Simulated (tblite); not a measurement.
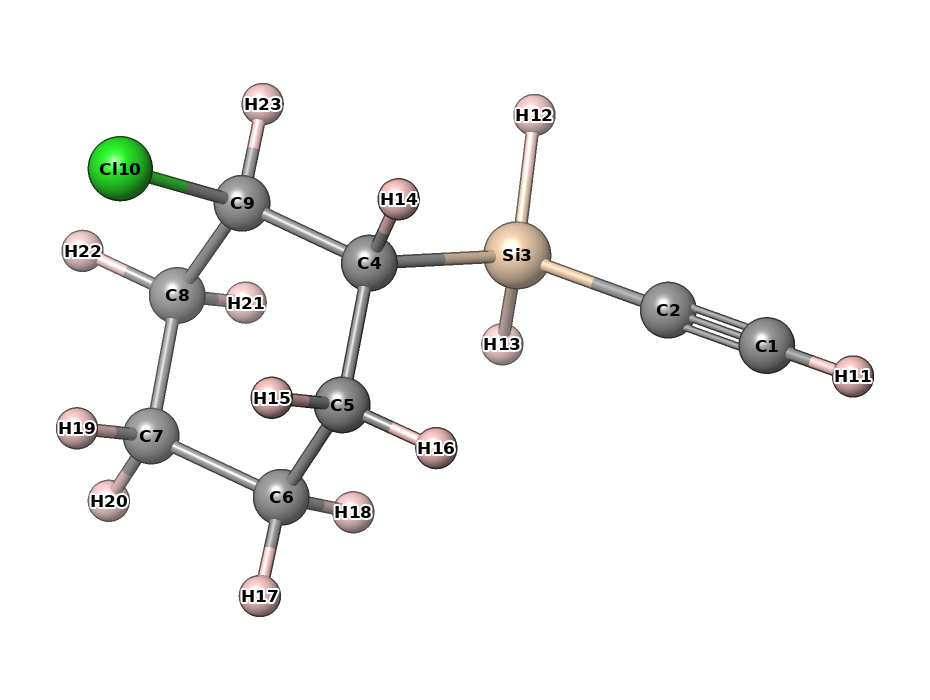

Atoms fade into the background with distance from the viewer. The computed structure is the end point of a GFN2-xTB optimisation. A GFN2-xTB frequency run at this geometry shows a minimum.

> Which atoms or bonds are stereogenic?

Centres: C4, C9.

> Give the R/S and E/Z labels.

C4: R (priorities Si3 > C9 > C5 > H14); C9: R (priorities Cl10 > C4 > C8 > H23).

> Give a SMILES with the stereochemistry.

C#C[SiH2][C@@H]1CCCC[C@H]1Cl

The GFN2-xTB harmonic vibrations run behind this (23 atoms in its input) took 2.4 s (wall time) on one thread of Arm Neoverse N1, with a peak memory of 0.18 GiB. The host was shared, so the time is rough.
